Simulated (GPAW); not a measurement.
Property calculation of C$_{2}$H$_{5}$O

System: C$_{2}$H$_{5}$O, multiplicity 2.
Method: PBE/real-space grid, UKS, scalar-relativistic datasets (GPAW 26.7.0).

The geometry comes from this level: GFN2-xTB.

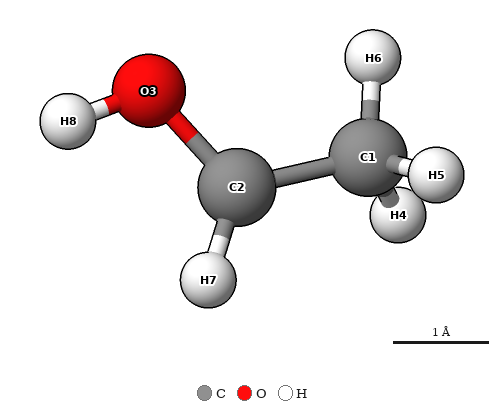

The input geometry (ball-and-stick view, seen at a tilt; atoms are numbered from 1 in the order of the input).

Input file (run.py):
```python
import numpy as np
from ase import Atoms
from ase.units import Debye
from gpaw import GPAW

mol = Atoms("CCOHHHHH",
    positions=[[ -0.472860,   0.776480,  -0.312560],
               [  0.199510,  -0.516610,  -0.081080],
               [  0.759110,  -0.731940,   1.158600],
               [ -1.528120,   0.642540,  -0.569830],
               [ -0.011310,   1.330010,  -1.136260],
               [ -0.406030,   1.373580,   0.592710],
               [  0.280110,  -1.277950,  -0.834520],
               [  1.179590,  -1.596100,   1.182950]])
mol.center(vacuum=4.5)
mol.set_initial_magnetic_moments([0.333333, 0.333333, 0.333333, 0.0, 0.0, 0.0, 0.0, 0.0])

calc = GPAW(mode="fd",
            h=0.25,
            xc="PBE",
            occupations={"name": "fermi-dirac", "width": 0.01, "fixmagmom": True},
            maxiter=100,
            symmetry="off",
            txt="-")
mol.calc = calc

energy = mol.get_potential_energy()
print(f"Energy = {energy:.5f} eV")
forces = mol.get_forces()
print("Forces (eV/Ang)")
for symbol, f in zip(mol.symbols, forces):
    print(f'{symbol:2} {f[0]:9.4f} {f[1]:9.4f} {f[2]:9.4f}')
dipole = mol.get_dipole_moment() / Debye
print(f"Dipole = {np.linalg.norm(dipole):.3f} D")
print("Moments:", mol.get_magnetic_moments().round(3))
```

Run on 1 thread of Arm Neoverse V1, 24 GiB of memory available, shared host.

Launched with:
```bash
python3 run.py
```

Output:
```
__  _  _
 | _ |_)|_||  |
 |__||  | ||/\| - 26.7.0

units:  Angstrom and eV
cores:  1
OpenMP: False

Versions:
  Python: 3.12.14
  ASE:    3.29.0
  Numpy:  2.5.5
  Scipy:  1.18.1
  Libxc:  7.0.0

        _gpaw.cpython-312-aarch64-linux-gnu.so

Input parameters:
  mode=FD(),
  h=0.25,
  maxiter=100,
  occupations=Occupations(name='fermi-dirac', width=0.01, fixmagmom=True),
  symmetry=Symmetry(point_group=False, time_reversal=False),
  xc=XC(name='PBE')

Diagonalizing LCAO Hamiltonian
Converting LCAO to fd mode
        .----------------------------.
       /|                            |
      / |                            |
     /  |                            |
    /   |                            |
   /    |                            |
  /     |                            |
 *      |                            |
 |      |                            |
 |      |          H O               |
 |      |          C H               |
 |      |       H   C                |
 |      |          H                 |
 |      |                            |
 |      .----------------------------.
 |     /                            /
 |    /                            /
 |   /                            /
 |  /                            /
 | /                            /
 |/                            /
 *----------------------------*

Atoms  # Å, Bohr magnetons
|   | symbol |        x |        y |        z |    initial magnetic moments |
|---|--------|----------|----------|----------|-----------------------------|
| 0 |      C | 5.555260 | 6.872580 | 5.323700 | ( 0.0000,  0.0000,  0.3333) |
| 1 |      C | 6.227630 | 5.579490 | 5.555180 | ( 0.0000,  0.0000,  0.3333) |
| 2 |      O | 6.787230 | 5.364160 | 6.794860 | ( 0.0000,  0.0000,  0.3333) |
| 3 |      H | 4.500000 | 6.738640 | 5.066430 | ( 0.0000,  0.0000,  0.0000) |
| 4 |      H | 6.016810 | 7.426110 | 4.500000 | ( 0.0000,  0.0000,  0.0000) |
| 5 |      H | 5.622090 | 7.469680 | 6.228970 | ( 0.0000,  0.0000,  0.0000) |
| 6 |      H | 6.308230 | 4.818150 | 4.801740 | ( 0.0000,  0.0000,  0.0000) |
| 7 |      H | 7.207710 | 4.500000 | 6.819210 | ( 0.0000,  0.0000,  0.0000) |

Unit cell  # Å
| periodic |         x |         y |         z |   lengths |    angles |
|----------|-----------|-----------|-----------|-----------|-----------|
|       no | 11.707710 |  0.000000 |  0.000000 | 11.707710 | 90.000000 |
|       no |  0.000000 | 11.969680 |  0.000000 | 11.969680 | 90.000000 |
|       no |  0.000000 |  0.000000 | 11.319210 | 11.319210 | 90.000000 |

Number of symmetries: 1
Symmetry operations  # r_c * U_cc + t_c -> r_c
|   | kind |            matrix            |
|---|------|------------------------------|
| 0 |  E   |  1, 0, 0,  0, 1, 0,  0, 0, 1 |

BZ-sampling:
  Number of BZ points: 1
  Number of IBZ points: 1

  Monkhorst-Pack size: [1, 1, 1]
  Monkhorst-Pack shift: [0, 0, 0]

K-points  # in reciprocal-cell coordinates
|   |                                coordinates |     weight |
|---|--------------------------------------------|------------|
| 0 | (  0.00000000,   0.00000000,   0.00000000) | 1.00000000 |

Uniform wave function grid shape: (np.int64(47), np.int64(47), np.int64(43))
Spin-components: 2 (collinear spins)
Bands:           16
Projectors:      30
Spin-degeneracy: 1
Datatype:        float64

  Storage: CPU
  Wave functions: 24_316_672 bytes (24_316_672 per core)

Parallelization:
  kpt:    1
  domain: 1
  band:   1

Density:
  Valence electrons: 19.0
  Components: 2
  Grid points: [48 48 44]
  Charge: 0.0  # |e|

Potential:
  Grid points: [48 48 44]

species:
  C:
    name:    Carbon
    Z:       6.0
    valence: 4
    core:    2
    charge:  0.0  # [|e|]
    file:    C.PBE.gz
    compensation charges:
      type: gauss
      rc: 0.20  # [Å]
      lmax: 2
    cutoffs:
      filter: 1.14  # [Å]
      core: 1.14  # [Å]
    projectors
    | kind |    occ | energy [eV] | rcut [Å] |
    |------|--------|-------------|----------|
    |   2s |  2.000 |     -13.751 |    0.635 |
    |   2p |  2.000 |      -5.284 |    0.635 |
    |    s |        |      13.461 |    0.635 |
    |    p |        |      21.927 |    0.635 |
    |    d |        |       0.000 |    0.635 |

    Using partial waves for C as LCAO basis

  O:
    name:    Oxygen
    Z:       8.0
    valence: 6
    core:    2
    charge:  0.0  # [|e|]
    file:    O.PBE.gz
    compensation charges:
      type: gauss
      rc: 0.21  # [Å]
      lmax: 2
    cutoffs:
      filter: 1.17  # [Å]
      core: 0.83  # [Å]
    projectors
    | kind |    occ | energy [eV] | rcut [Å] |
    |------|--------|-------------|----------|
    |   2s |  2.000 |     -23.961 |    0.688 |
    |   2p |  4.000 |      -9.029 |    0.598 |
    |    s |        |       3.251 |    0.688 |
    |    p |        |      18.182 |    0.598 |
    |    d |        |       0.000 |    0.619 |

    Using partial waves for O as LCAO basis

  H:
    name:    Hydrogen
    Z:       1.0
    valence: 1
    core:    0
    charge:  0.0  # [|e|]
    file:    H.PBE.gz
    compensation charges:
      type: gauss
      rc: 0.15  # [Å]
      lmax: 2
    cutoffs:
      filter: 0.85  # [Å]
      core: 0.53  # [Å]
    projectors
    | kind |    occ | energy [eV] | rcut [Å] |
    |------|--------|-------------|----------|
    |   1s |  1.000 |      -6.494 |    0.476 |
    |    s |        |      20.717 |    0.476 |
    |    p |        |       0.000 |    0.476 |

    Using partial waves for H as LCAO basis

Reference energy: -4158.559343  # eV

eigensolver:
  PPCG
  Converge bands: occupied
  niter=2

density mixing:
  MSR1-Mixer
  Pratt-step length: 0.05
  Maximum mixing coefficient: 0.75
  Old densities: 10
  SVD Regularization: 0.005
  Good broyden scale: 1.0
  Trust region scale: 1.0
  Backstep threshold: 4.0
  History deletion threshold: 6.0
  Fourier metric: weight=20.0, sigma=0.015

occupation numbers:
  Fixed magnetic moment: 1.000
  Fermi-Dirac:
    width: 0.0100  # eV

FastPoissonSolver using
    Stencil: 6*3+1=19 point O(h^6) finite-difference Laplacian
    FFT axes: []
    FST axes: [np.int64(2), np.int64(0), np.int64(1)]

xc functional:
  name: PBE with 2 nearest neighbor stencil
interpolation: tri-quintic # 5. degree polynomial

Initialization done in: 1.024 s

convergence criteria:
- Maximum [total energy] change in last 3 cyles: 0.0005 eV / valence electron
- Maximum integral of absolute [dens]ity change: 0.0001 electrons / valence electron
- Maximum integral of absolute [eigenst]ate change: 4e-08 eV^2 / valence electron
maximum number of iterations: 100

SCF iterations
|iter     |     time |      energy | eigst |  dens |  magmom |
|---------|----------|-------------|-------|-------|---------|
|iter:   1| 00:00:02 |  -45.585966 | +1.12 |       |  +0.9989|
|iter:   2| 00:00:03 |  -44.997824 | -0.01 | -0.54 |  +0.9990|
|iter:   3| 00:00:04 |  -41.753901 | +0.19 | -0.58 |  +0.9996|
|iter:   4| 00:00:05 |  -41.742299 | -0.33 | -1.10 |  +0.9998|
|iter:   5| 00:00:06 |  -41.748959 | -1.14 | -1.45 |  +0.9999|
|iter:   6| 00:00:07 |  -41.752582 | -1.78 | -1.73 |  +1.0000|
|iter:   7| 00:00:08 |  -41.753968c| -2.39 | -2.21 |  +1.0000|
|iter:   8| 00:00:09 |  -41.754209c| -3.16 | -2.58 |  +1.0000|
|iter:   9| 00:00:10 |  -41.754274c| -3.64 | -2.99 |  +1.0000|
|iter:  10| 00:00:11 |  -41.754287c| -4.20 | -3.32 |  +1.0000|
|iter:  11| 00:00:13 |  -41.754291c| -4.66 | -3.71 |  +1.0000|
|iter:  12| 00:00:14 |  -41.754292c| -5.30 | -4.16c|  +1.0000|
|iter:  13| 00:00:15 |  -41.754292c| -5.76 | -4.35c|  +1.0000|
|iter:  14| 00:00:16 |  -41.754293c| -6.34 | -4.87c|  +1.0000|
|iter:  15| 00:00:17 |  -41.754293c| -7.07 | -5.12c|  +1.0000|
|iter:  16| 00:00:18 |  -41.754293c| -7.32 | -5.26c|  +1.0000|
|iter:  17| 00:00:19 |  -41.754293c| -7.71c| -5.70c|  +1.0000|

Converged in 17 steps
SCF loop duration: 17.712 s (1.042 s/step)
Energy contributions relative to reference atoms: (reference = -4158.559343)

Energy contributions:
  Kinetic:          47.971107
  Coulomb:         -52.448627
  Zero:              1.785517
  External:          0.000000
  Xc:              -39.062289
  Entropy:          -0.000000
  Spinorbit:         0.000000
  ----------------------------
  Free energy:     -41.754293
  Extrapolated:    -41.754293

dipole moment: (0.060741, -0.215684, -0.122508)  # |e|*Ang

Total magnetic moment: (0.000000, 0.000000, 0.999999)

Local magnetic moments
|        x |        y |         z |
|----------|----------|-----------|
| 0.000000 | 0.000000 | -0.012871 |  # C    0
| 0.000000 | 0.000000 |  0.276873 |  # C    1
| 0.000000 | 0.000000 |  0.101800 |  # O    2
| 0.000000 | 0.000000 |  0.017204 |  # H    3
| 0.000000 | 0.000000 |  0.017722 |  # H    4
| 0.000000 | 0.000000 |  0.000184 |  # H    5
| 0.000000 | 0.000000 | -0.006895 |  # H    6
| 0.000000 | 0.000000 | -0.000681 |  # H    7

Fermi levels: -2.960, -1.492
Eigenvalues  # (at kpt = [0.000, 0.000, 0.000])
| band index |      eig [eV] | occ [0-1] |      eig [eV] | occ [0-1] |
|------------|---------------|-----------|---------------|-----------|
|          0 |       -26.191 |     1.000 |       -25.943 |     1.000 |
|        ... |               |           |               |           |
|          2 |       -14.972 |     1.000 |       -14.668 |     1.000 |
|          3 |       -13.220 |     1.000 |       -12.950 |     1.000 |
|          4 |       -10.358 |     1.000 |       -10.103 |     1.000 |
|          5 |       -10.292 |     1.000 |        -9.937 |     1.000 |
|          6 |        -9.508 |     1.000 |        -9.459 |     1.000 |
|          7 |        -8.699 |     1.000 |        -8.249 |     1.000 |
|          8 |        -8.387 |     1.000 |        -8.183 |     1.000 |
|          9 |        -3.105 |     1.000 |        -1.347 |     0.000 |
|         10 |        -0.617 |     0.000 |        -0.511 |     0.000 |
|         11 |         0.081 |     0.000 |         0.178 |     0.000 |
|         12 |         0.458 |     0.000 |         0.607 |     0.000 |
|         13 |         0.649 |     0.000 |         0.869 |     0.000 |
|         14 |         1.211 |     0.000 |         1.320 |     0.000 |
|         15 |         1.411 |     0.000 |         1.551 |     0.000 |

Gap: 1.758 eV
Transition (v -> c):
  (s=0, k=0, n=9, [0.00, 0.00, 0.00]) -> (s=1, k=0, n=9, [0.00, 0.00, 0.00])
No difference between direct/indirect transitions
vacuum-level: 0.000  # V
Energy = -41.75429 eV

Forces  # eV/Ang
|        x |        y |        z |
|----------|----------|----------|
|  1.14177 |  0.07719 |  1.95931 |  # C    0
|  0.15470 | -0.82352 |  0.97967 |  # C    1
|  0.09504 |  0.58770 | -0.27215 |  # O    2
| -0.36084 |  0.17361 |  0.21842 |  # H    3
|  0.26159 |  0.15340 | -0.11959 |  # H    4
|  0.16552 |  0.06040 |  0.84099 |  # H    5
| -0.18051 | -0.59743 |  0.17619 |  # H    6
|  0.17789 | -0.27593 | -0.02483 |  # H    7

Force computation time: 0.032  # s
Forces (eV/Ang)
C     1.1418    0.0772    1.9593
C     0.1547   -0.8235    0.9797
O     0.0950    0.5877   -0.2721
H    -0.3608    0.1736    0.2184
H     0.2616    0.1534   -0.1196
H     0.1655    0.0604    0.8410
H    -0.1805   -0.5974    0.1762
H     0.1779   -0.2759   -0.0248
Dipole = 1.227 D
Moments: [-0.013  0.277  0.102  0.017  0.018  0.    -0.007 -0.001]
```

Summary:

| quantity | value |
| --- | --- |
| outcome | converged |
| energy relative to the program's reference atoms | −41.7543 eV |
| largest force | 2.269 eV/Å |
| dipole moment | 1.23 D |
| wall time | 19 s |
| peak memory | 0.41 GiB |

Remarks:

On so coarse a grid the energy depends on the position of the molecule, which gives spurious forces.
